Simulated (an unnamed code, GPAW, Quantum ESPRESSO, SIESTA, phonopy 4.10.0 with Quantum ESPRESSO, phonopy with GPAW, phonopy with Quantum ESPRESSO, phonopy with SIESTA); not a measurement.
# SrLiH3 (Pm-3m): modes at Γ in several programs

Aim: the zone-centre modes of SrLiH3 (Pm-3m) from the forces on displaced atoms, in more than one program.

Program: Quantum ESPRESSO 7.5. Level of theory: DFT LDA, plane waves, GBRV ultrasoft pseudopotentials (first level). Results are calculated unless marked as measured.

The structure was built from a prototype and need not be the compound's stable phase.

**1. The starting structure**

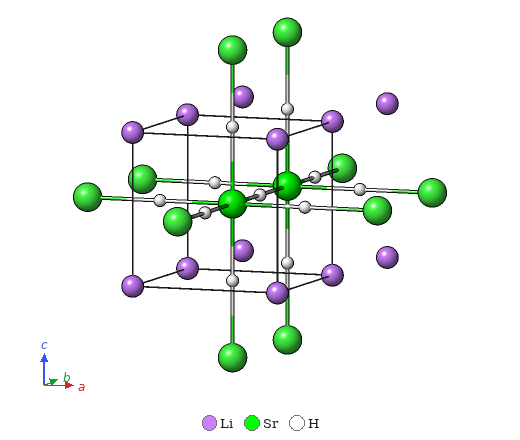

Start, viewed slightly off an axis; lithium purple, strontium green, hydrogen white. 1×2×1 cells are drawn. Some periodic images of atoms are drawn too.

**2. A first look**

A cheap run with smearing and empty bands tells whether the crystal has a gap, which sets the smearing width and the k meshes later on.

This step: DFT LDA, scalar-relativistic, plane waves, PAW; PAW set soft_1 (unnamed code).

Contents of input.yaml:

```yaml
crystal:
  lattice:
    - [4.9588, 0.0, 0.0]
    - [0.0, 4.9588, 0.0]
    - [0.0, 0.0, 4.9588]
  atoms:
    - { symbol: Li, position: [0.0, 0.0, 0.0] }
    - { symbol: Sr, position: [0.5, 0.5, 0.5] }
    - { symbol: H, position: [0.5, 0.5, 0.0] }
    - { symbol: H, position: [0.5, 0.0, 0.5] }
    - { symbol: H, position: [0.0, 0.5, 0.5] }
kpoints:
  mp_grid: { grid: [4, 4, 4] }
hamiltonian:
  xc: lda
  pseudopotentials: { kind: paw, paw: { folder: soft_1 }, xc_functional: pbe }
scf:
  occupations: { method: gaussian, width: 0.1 }
output:
  forces: true
  stress: true
  eigenvalues: true
```

Started as:

```sh
dft run input.yaml --threads 4 --pin off --max-ram 9216MiB --backend cpu --events-out ev --progress --plain --runs-dir out
```

Numbers of over 12 decimals in the logs are rounded to 6 here.

The program printed:

```text
Engine: dft, aarch64-unknown-linux-gnu
Pseudopotentials: kind: paw
Pseudopotential: Li, paw, valence charge 3, recommended cutoff 420 eV (normal), soft_1/Li.paw
Pseudopotential: Sr, paw, valence charge 10, recommended cutoff 420 eV (normal), soft_1/Sr.paw
Pseudopotential: H, paw, valence charge 1, recommended cutoff 420 eV (normal), soft_1/H.paw
Functional definition: SPW92
  exchange = slater_x
  correlation = pw_c
Crystal: 5 atoms, lattice volume = 121.935 Å³
Basis set: ecut = 420 eV, 2373 PW (Γ)
Bands: 13, of which v1, the nominal top of the filled ones, is band 8 counted from 1 (7 counted from 0)
Symmetry: 48 space group operations
Space group: Pm-3m (ITA 221), of the structure as read, at distance tolerance 5.0e-5 Å
k-points: 10 of 64
Non-local potential: Li, projectors of the file, l = 0: 3, l = 1: 2, l = 2: 1
Non-local potential: Sr, projectors of the file, l = 0: 3, l = 1: 2, l = 2: 2
[...]
Σ components = -3692.611605   (vs F -3692.611605, Δ=0.00e0)
--- Forces (eV/Å), atoms counted from 1 ---
  atom   1  Li    -0.00000000    -0.00000000    -0.00000000
  atom   2  Sr    -0.00000000    -0.00000000     0.00000000
  atom   3  H     -0.00000000    -0.00000000    -0.00000000
  atom   4  H     -0.00000000    -0.00000000     0.00000000
  atom   5  H      0.00000000    -0.00000000     0.00000000
  max |Σ_I F_I| component: 7.25e-30 eV/Å
--- Stress (GPa, compression-positive) ---
       -3.886392       0.000000       0.000000
        0.000000      -3.886392       0.000000
       -0.000000       0.000000      -3.886392
  P = ⅓ Tr σ = -3.8864 GPa (-38.864 kbar)
--- Band table (eV; the first three rows and the last of 10) ---
  k-point 0: bands = [... 4 lower, -15.8633, -3.0977, -1.0166, -1.0166, 4.0445, 4.2660, 4.2660, 4.2660]
  k-point 1: bands = [... 4 lower, -15.8622, -2.7787, -1.0205, -0.9642, 3.1008, 4.0604, 4.0604, 5.0671]
  k-point 2: bands = [... 4 lower, -15.8612, -2.3381, -1.1960, -0.9092, 3.0560, 3.8804, 3.8804, 4.9981]
  k-point 9: bands = [... 4 lower, -15.9059, -0.4913, -0.4913, -0.4913, 2.0385, 2.0385, 2.0385, 3.4723]
[key lines of the parts left out:]
SCF converged after 7 iterations
Free energy (F): -3692.611605 eV
Fermi energy:    0.447072 eV
```

The job ended after 0.55 s (4 threads of Arm Neoverse V1, shared host; peak memory 0.31 GiB).

Worked out from the results:

```yaml
pressure: -3.886 GPa
gap_on_the_k_mesh: 1.877 eV
volume_per_atom: 24.39 Å³
```

A gap of 1.9 eV opens on this mesh, so the crystal is taken as an insulator; the start stands at -3.9 GPa.

**3. The level's own cell, Quantum ESPRESSO LDA**

A level has its own equilibrium cell, which is sought here; levels that aren't relaxed below take the first one's cell. Plane waves with GBRV ultrasoft potentials: the basis doesn't move with the atoms and converges with the cutoff.

This step: DFT LDA, plane waves, GBRV ultrasoft pseudopotentials (Quantum ESPRESSO 7.5).

Contents of relax.py:

```python
import os
import numpy as np
from ase.io import read, write
from ase.calculators.espresso import Espresso, EspressoProfile
from ase.constraints import FixSymmetry
from ase.optimize import BFGS
from ase.filters import FrechetCellFilter

def calculator(label):
    return Espresso(profile=EspressoProfile(command='mpirun -n 4 pw.x -nk 4', pseudo_dir=os.path.abspath('pseudo')), directory=label,
                    pseudopotentials={'Li': 'Li.upf', 'Sr': 'Sr.upf', 'H': 'H.upf'}, kpts=(6, 6, 6),
                    input_data=dict(ecutwfc=61.0, ecutrho=366.0, occupations='smearing', smearing='gaussian', degauss=0.002, conv_thr=1e-10,
                                    mixing_beta=0.7, electron_maxstep=200, tprnfor=True, tstress=True, disk_io='none'))

atoms = read('POSCAR')
atoms.set_constraint(FixSymmetry(atoms, symprec=1e-3))
atoms.calc = calculator('relax')
opt = BFGS(FrechetCellFilter(atoms), trajectory='relax.traj')
if not opt.run(fmax=0.002, steps=80):
    raise RuntimeError('relaxation not converged')
print('cell', atoms.cell.cellpar().round(4), 'volume per atom', round(atoms.get_volume() / len(atoms), 4))
```

Contents of POSCAR:

```
Li Sr H 
 1.0000000000000000
     4.9588000000000001    0.0000000000000000    0.0000000000000000
     0.0000000000000000    4.9588000000000001    0.0000000000000000
     0.0000000000000000    0.0000000000000000    4.9588000000000001
 Li  Sr  H  
   1   1   3
Direct
  0.0000000000000000  0.0000000000000000  0.0000000000000000
  0.5000000000000000  0.5000000000000000  0.5000000000000000
  0.5000000000000000  0.5000000000000000  0.0000000000000000
  0.5000000000000000  0.0000000000000000  0.5000000000000000
  0.0000000000000000  0.5000000000000000  0.5000000000000000
```

Started as:

```sh
python relax.py
```

The program printed:

```text
[clock times left out]
Step          Energy          fmax
BFGS:    0    -1196.391713        0.592807
BFGS:    1    -1196.406653        0.583698
BFGS:    2    -1196.686752        0.343305
BFGS:    3    -1196.806471        0.047648
BFGS:    4    -1196.808452        0.005758
BFGS:    5    -1196.808503        0.000086
cell [ 4.5436  4.5436  4.5436 90.     90.     90.    ] volume per atom 18.7598
```

Step by step:

```
step  energy less that of the first step (eV)  volume (Å³)
   1                                   0.0000       121.94
   2                                  -0.0149       121.32
   3                                  -0.2950       107.60
   4                                  -0.4148        95.43
   5                                  -0.4167        93.60
   6                                  -0.4168        93.80
```

```
conventional cell, symmetrised  before  after   change
                         a (Å)   4.959  4.544   -8.4 %
                         b (Å)   4.959  4.544   -8.4 %
                         c (Å)   4.959  4.544   -8.4 %
              volume (Å³/atom)   24.39  18.76  -23.1 %
```

The relaxed structure:

```xyz
5
Lattice="4.5436 0.0000 0.0000 0.0000 4.5436 0.0000 0.0000 0.0000 4.5436" Properties=species:S:1:pos:R:3 pbc="T T T"
Li    0.0000    0.0000    0.0000
Sr    2.2718    2.2718    2.2718
H     2.2718    2.2718    0.0000
H     2.2718    0.0000    2.2718
H     0.0000    2.2718    2.2718
```

Worked out from the results:

```
volume per atom : 18.76 Å³
```

The cutoff is raised for this step, since the stress converges more slowly than the forces and a low one would shrink the cell.

**4. Displaced cells, Quantum ESPRESSO LDA (own cell)**

At the zone centre all cells move alike, so single atoms of the unit cell are moved, by 0.02 Å along the few directions that symmetry leaves unlike.

Contents of forces.py:

```python
import os
import numpy as np
from ase.io import read, write
from ase.calculators.espresso import Espresso, EspressoProfile
from glob import glob

def calculator(label):
    return Espresso(profile=EspressoProfile(command='mpirun -n 4 pw.x -nk 4', pseudo_dir=os.path.abspath('pseudo')), directory=label,
                    pseudopotentials={'Li': 'Li.upf', 'Sr': 'Sr.upf', 'H': 'H.upf'}, kpts=(6, 6, 6),
                    input_data=dict(ecutwfc=45.0, ecutrho=270.0, occupations='smearing', smearing='gaussian', degauss=0.002, conv_thr=1e-10,
                                    mixing_beta=0.7, electron_maxstep=200, tprnfor=True, tstress=False, disk_io='none'))

forces = []
for name in sorted(glob('POSCAR-*')):
    atoms = read(name, format='vasp')
    atoms.calc = calculator(name.replace('POSCAR', 'disp'))
    forces.append(atoms.get_forces())
    print(name, 'energy', round(atoms.get_potential_energy(), 6), 'eV  largest force', round(float(abs(forces[-1]).max()), 5), 'eV/A', flush=True)
np.save('forces.npy', np.array(forces))
```

Contents of POSCAR:

```
Li Sr H 
 1.0000000000000000
     4.5435953000000016    0.0000000000000000    0.0000000000000000
     0.0000000000000000    4.5435953000000016    0.0000000000000000
     0.0000000000000000    0.0000000000000000    4.5435953000000016
 Li  Sr  H  
   1   1   3
Direct
  0.0000000000000000  0.0000000000000000  0.0000000000000000
  0.5000000000000000  0.5000000000000000  0.5000000000000000
  0.5000000000000000  0.5000000000000000  0.0000000000000000
  0.5000000000000000  0.0000000000000000  0.5000000000000000
  0.0000000000000000  0.5000000000000000  0.5000000000000000
```

Contents of displace.py:

```python
import phonopy
from phonopy.interface.calculator import read_crystal_structure, write_supercells_with_displacements

cell, info = read_crystal_structure('POSCAR', interface_mode='vasp')
ph = phonopy.Phonopy(cell, supercell_matrix=[1, 1, 1], primitive_matrix='P')
ph.generate_displacements(distance=0.02)
write_supercells_with_displacements('vasp', ph.supercell, ph.supercells_with_displacements)
ph.save('phonopy_disp.yaml')
print(len(ph.supercells_with_displacements), 'displaced supercells of', len(ph.supercell), 'atoms')
```

Started as:

```sh
python displace.py
python forces.py
```

The program printed:

```text
POSCAR-001 energy -1196.808114 eV  largest force 0.01647 eV/A
POSCAR-002 energy -1196.806587 eV  largest force 0.14497 eV/A
POSCAR-003 energy -1196.807428 eV  largest force 0.0923 eV/A
```

The largest force components lie between 0.016 and 0.14 eV/Å. The forces are taken at 45 Ry, well under the cutoff of the relaxation, so they carry a larger basis error.

**5. Force constants by phonopy, Quantum ESPRESSO LDA (own cell)**

Forces over shifts give the constants, symmetry fills in the rest, and the drift of the forces is removed so that the acoustic modes vanish at Γ.

Contents of phonons.py:

```python
import numpy as np
import phonopy

ph = phonopy.load('phonopy_disp.yaml', produce_fc=False, is_nac=False)
f = np.load('forces.npy')
ph.forces = f - f.mean(axis=1, keepdims=True)
ph.produce_force_constants()
ph.symmetrize_force_constants()
ph.run_qpoints([[0, 0, 0]])
print('THz', np.round(ph.qpoints.frequencies[0], 3))
ph.set_irreps([0, 0, 0], degeneracy_tolerance=0.05)
ph.show_irreps()
```

Started as:

```sh
python phonons.py
```

The program printed:

```text
THz [-13.444 -13.444 -13.444 -13.306 -13.306 -13.306  -0.     -0.      0.
   6.933   6.933   6.933  40.002  40.002  40.002]

-------------------------------
  Irreducible representations
-------------------------------
q-point: [0. 0. 0.]
Point group: m-3m
Point group at q-point: m-3m

Original rotation matrices:

     1         2         3         4         5         6
 --------  --------  --------  --------  --------  --------
  1  0  0  -1  0  0   0 -1  0   0  1  0  -1  0  0   1  0  0
  0  1  0   0 -1  0   1  0  0  -1  0  0   0 -1  0   0  1  0
  0  0  1   0  0 -1   0  0  1   0  0 -1   0  0  1   0  0 -1

     7         8         9        10        11        12
 --------  --------  --------  --------  --------  --------
  0  1  0   0 -1  0   1  0  0  -1  0  0   0 -1  0   0  1  0
 -1  0  0   1  0  0   0 -1  0   0  1  0  -1  0  0   1  0  0
  0  0  1   0  0 -1   0  0 -1   0  0  1   0  0 -1   0  0  1

    13        14        15        16        17        18
 --------  --------  --------  --------  --------  --------
 -1  0  0   1  0  0   0  1  0   0 -1  0   0  0  1   0  0 -1
  0  1  0   0 -1  0   1  0  0  -1  0  0   1  0  0  -1  0  0
  0  0 -1   0  0  1   0  0 -1   0  0  1   0  1  0   0 -1  0

    19        20        21        22        23        24
 --------  --------  --------  --------  --------  --------
  0  0  1   0  0 -1   0  0  1   0  0 -1   0  0  1   0  0 -1
  0 -1  0   0  1  0  -1  0  0   1  0  0   0  1  0   0 -1  0
  1  0  0  -1  0  0   0 -1  0   0  1  0  -1  0  0   1  0  0

    25        26        27        28        29        30
 --------  --------  --------  --------  --------  --------
  0  0 -1   0  0  1   0  0 -1   0  0  1   0  0 -1   0  0  1
  1  0  0  -1  0  0   0 -1  0   0  1  0  -1  0  0   1  0  0
  0 -1  0   0  1  0  -1  0  0   1  0  0   0  1  0   0 -1  0

    31        32        33        34        35        36
 --------  --------  --------  --------  --------  --------
  0  0 -1   0  0  1   0  1  0   0 -1  0   1  0  0  -1  0  0
[...]
37        38        39        40        41        42
 --------  --------  --------  --------  --------  --------
[...]
43        44        45        46        47        48
 --------  --------  --------  --------  --------  --------
[...]
Transformation matrix:

 1.000  0.000  0.000
 0.000  1.000  0.000
 0.000  0.000  1.000

Rotation matrices after transformation matrix:

     E         i        C4        S4       C4^2       sgh
 --------  --------  --------  --------  --------  --------
[...]
C4        S4       C4^2       sgh       C2        sgd
 --------  --------  --------  --------  --------  --------
[...]
C4^2       sgh       C2        sgd       C3        S6
 --------  --------  --------  --------  --------  --------
[...]
C2        sgd       C3        S6        C4        S4
 --------  --------  --------  --------  --------  --------
[...]
C3        S6        C2        sgd       C3        S6
 --------  --------  --------  --------  --------  --------
[...]
C4        S4        C3        S6        C4        S4
 --------  --------  --------  --------  --------  --------
[...]
0  1  0   0 -1  0   0  0  1   0  0 -1   0  0  1   0  0 -1
  1  0  0  -1  0  0   1  0  0  -1  0  0   0 -1  0   0  1  0

    C3        S6        C2        sgd       C3        S6
 --------  --------  --------  --------  --------  --------
  0 -1  0   0  1  0  -1  0  0   1  0  0   0 -1  0   0  1  0
  0  0  1   0  0 -1   0  0  1   0  0 -1   0  0 -1   0  0  1
 -1  0  0   1  0  0   0  1  0   0 -1  0   1  0  0  -1  0  0

    C2        sgd       C3        S6        C4        S4
 --------  --------  --------  --------  --------  --------
 -1  0  0   1  0  0   0  1  0   0 -1  0   1  0  0  -1  0  0
  0  0 -1   0  0  1   0  0 -1   0  0  1   0  0 -1   0  0  1
  0 -1  0   0  1  0  -1  0  0   1  0  0   0  1  0   0 -1  0

Character table:

  1 ( -13.444): T2u
    ( 3,   0.0) ( 3, 180.0) ( 1, 180.0) ( 1,   0.0) ( 1, 180.0) ( 1,   0.0)
    ( 1, 180.0) ( 1,   0.0) ( 1, 180.0) ( 1,   0.0) ( 1,   0.0) ( 1, 180.0)
    ( 1, 180.0) ( 1,   0.0) ( 1,   0.0) ( 1, 180.0) ( 0,   0.0) ( 0,   0.0)
    ( 1,   0.0) ( 1, 180.0) ( 0,   0.0) ( 0,   0.0) ( 1, 180.0) ( 1,   0.0)
    ( 0,   0.0) ( 0,   0.0) ( 1,   0.0) ( 1, 180.0) ( 0,   0.0) ( 0,   0.0)
    ( 1, 180.0) ( 1,   0.0) ( 0,   0.0) ( 0,   0.0) ( 1, 180.0) ( 1,   0.0)
    ( 0,   0.0) ( 0,   0.0) ( 1,   0.0) ( 1, 180.0) ( 0,   0.0) ( 0,   0.0)
    ( 1,   0.0) ( 1, 180.0) ( 0,   0.0) ( 0,   0.0) ( 1, 180.0) ( 1,   0.0)

  4 ( -13.306): T1u
    ( 3,   0.0) ( 3, 180.0) ( 1,   0.0) ( 1, 180.0) ( 1, 180.0) ( 1,   0.0)
    ( 1,   0.0) ( 1, 180.0) ( 1, 180.0) ( 1,   0.0) ( 1, 180.0) ( 1,   0.0)
    ( 1, 180.0) ( 1,   0.0) ( 1, 180.0) ( 1,   0.0) ( 0,   0.0) ( 0,   0.0)
    ( 1, 180.0) ( 1,   0.0) ( 0,   0.0) ( 0,   0.0) ( 1,   0.0) ( 1, 180.0)
    ( 0,   0.0) ( 0,   0.0) ( 1, 180.0) ( 1,   0.0) ( 0,   0.0) ( 0,   0.0)
    ( 1,   0.0) ( 1, 180.0) ( 0,   0.0) ( 0,   0.0) ( 1,   0.0) ( 1, 180.0)
    ( 0,   0.0) ( 0,   0.0) ( 1, 180.0) ( 1,   0.0) ( 0,   0.0) ( 0,   0.0)
    ( 1, 180.0) ( 1,   0.0) ( 0,   0.0) ( 0,   0.0) ( 1,   0.0) ( 1, 180.0)

  7 (  -0.000): T1u
[...]
10 (   6.933): T1u
[...]
13 (  40.002): T1u
    ( 3,   0.0) ( 3, 180.0) ( 1,   0.0) ( 1, 180.0) ( 1, 180.0) ( 1,   0.0)
    ( 1,   0.0) ( 1, 180.0) ( 1, 180.0) ( 1,   0.0) ( 1, 180.0) ( 1,   0.0)
    ( 1, 180.0) ( 1,   0.0) ( 1, 180.0) ( 1,   0.0) ( 0,   0.0) ( 0,   0.0)
    ( 1, 180.0) ( 1,   0.0) ( 0,   0.0) ( 0,   0.0) ( 1,   0.0) ( 1, 180.0)
    ( 0,   0.0) ( 0,   0.0) ( 1, 180.0) ( 1,   0.0) ( 0,   0.0) ( 0,   0.0)
    ( 1,   0.0) ( 1, 180.0) ( 0,   0.0) ( 0,   0.0) ( 1,   0.0) ( 1, 180.0)
    ( 0,   0.0) ( 0,   0.0) ( 1, 180.0) ( 1,   0.0) ( 0,   0.0) ( 0,   0.0)
    ( 1, 180.0) ( 1,   0.0) ( 0,   0.0) ( 0,   0.0) ( 1,   0.0) ( 1, 180.0)
```

Numbers from this step:

| Property | Result |
| --- | --- |
| highest optical zone-centre mode (no LO-TO term) | 1334 cm⁻¹ |
| lowest optical zone-centre mode | -448.5 cm⁻¹ |

No LO-TO term; unit eigenvectors of the mass-weighted matrix. Modes at Γ, with each element's share of the kinetic energy (negative means imaginary):

```
mode  frequency (cm⁻¹)  symmetry  Li %  Sr %  H %
   1            -448.5       T2u     0     0  100
   2            -448.5       T2u     0     0  100
   3            -448.5       T2u     0     0  100
   4            -443.9       T1u    29     0   71
   5            -443.9       T1u    29     0   71
   6            -443.9       T1u    29     0   71
   7               0.0       T1u     7    90    3
   8               0.0       T1u     7    90    3
   9               0.0       T1u     7    90    3
  10             231.3       T1u    64     9   27
  11             231.3       T1u    64     9   27
  12             231.3       T1u    64     9   27
  13            1334.3       T1u     0     1   99
  14            1334.3       T1u     0     1   99
  15            1334.3       T1u     0     1   99
```

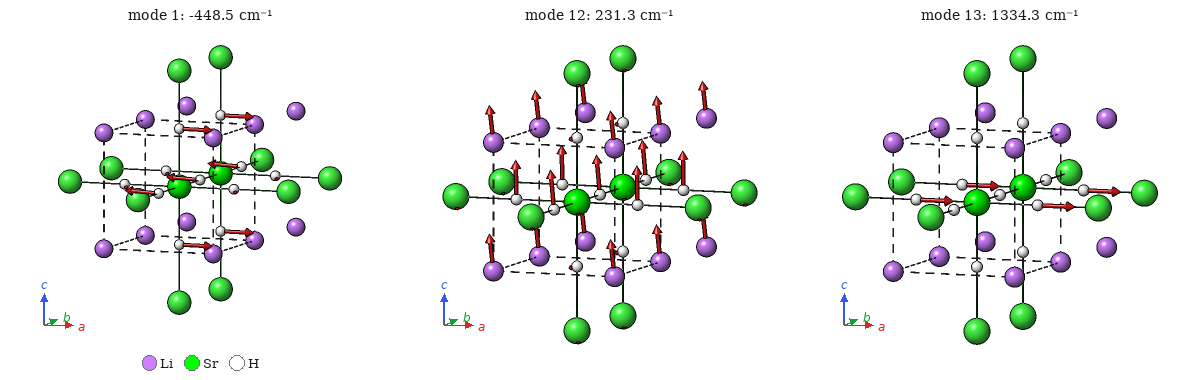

Displacement patterns of modes 1, 12 and 13 at Γ; arrows are exaggerated. 1×2×1 cells are drawn. Some periodic images of atoms are drawn too.

The lowest optical mode at Γ is imaginary, 448i cm⁻¹.

**6. Displaced cells, GPAW LDA**

Plane waves don't move with the atoms and converge with the cutoff; the PAW setups add fixed atomic parts.

This step: DFT LDA, scalar-relativistic, plane waves, GPAW PAW setups (GPAW 26.7.0).

Contents of forces.py:

```python
import os
import numpy as np
from ase.io import read, write
from gpaw import GPAW, PW, FermiDirac
from glob import glob
from ase.parallel import parprint, world

def calculator(label):
    return GPAW(mode=PW(650), xc='LDA', kpts={'size': (6, 6, 6), 'gamma': True}, occupations=FermiDirac(0.01),
                convergence={'forces': 1e-4, 'density': 1e-7}, maxiter=200, txt=label + '.txt')

forces = []
for name in sorted(glob('POSCAR-*')):
    atoms = read(name, format='vasp')
    atoms.calc = calculator(name.replace('POSCAR', 'disp'))
    forces.append(atoms.get_forces())
    parprint(name, 'energy', round(atoms.get_potential_energy(), 6), 'eV  largest force', round(float(abs(forces[-1]).max()), 5), 'eV/A', flush=True)
if world.rank == 0:
    np.save('forces.npy', np.array(forces))
```

POSCAR is that of step 4.

displace.py is that of step 4.

Started as:

```sh
python displace.py
mpirun -n 4 gpaw python forces.py
```

The program printed:

```text
POSCAR-001 energy -14.643985 eV  largest force 0.01638 eV/A
POSCAR-002 energy -14.642407 eV  largest force 0.14637 eV/A
POSCAR-003 energy -14.64327 eV  largest force 0.0934 eV/A
```

Worked out from the results:

```
net force left over, by displaced cell : 0, 0, 0 eV/Å
```

The largest force components lie between 0.016 and 0.15 eV/Å.

(Part 1 of 2 ends here.)

[Host names and launcher messages were left out of these logs when they were recorded.]

[Logs are printed without paths, hosts, clocks, repeated set-up lines and the standing remarks that a program may print on its own settings, such as how far it seeks lower states.]

[Hosts, paths, dates, database ids (printed as entryN), source tags and the programs' standing remarks are cut or masked in the printed files.]
